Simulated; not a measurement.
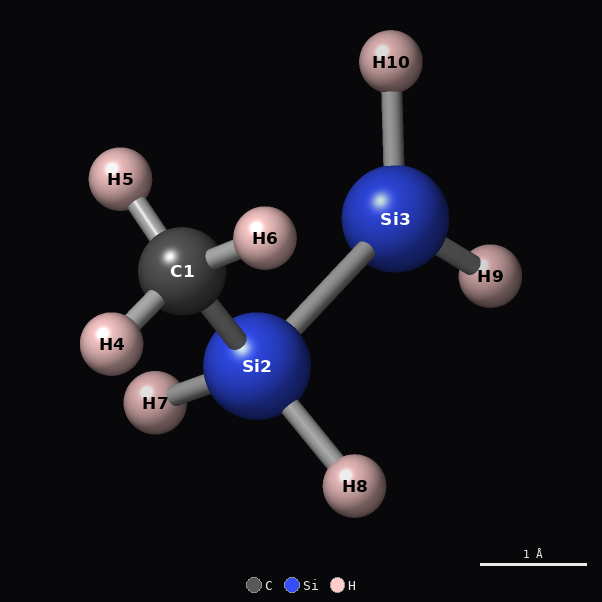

Atoms carry their numbers in the input. The species has charge +1 and is a spin singlet. The geometry was computed by an optimisation with PBE0-D4/def2-TZVP. No frequency run is at hand to confirm it as a minimum.

Give the bond lengths.

| bond | length (Å) | order |
| --- | --- | --- |
| C1–Si2 | 1.850 | single |
| C1–H4 | 1.094 | single |
| C1–H5 | 1.091 | single |
| C1–H6 | 1.091 | single |
| Si2–Si3 | 2.358 | single |
| Si2–H7 | 1.493 | single |
| Si2–H8 | 1.481 | single |
| Si3–H9 | 1.482 | single |
| Si3–H10 | 1.482 | single |

The PBE0-D4/def2-TZVP relaxation behind this (10 atoms in its input) took 1.7 min on 2 threads of Intel Xeon Platinum 8175M. The host was shared with other jobs. The program was a development build.
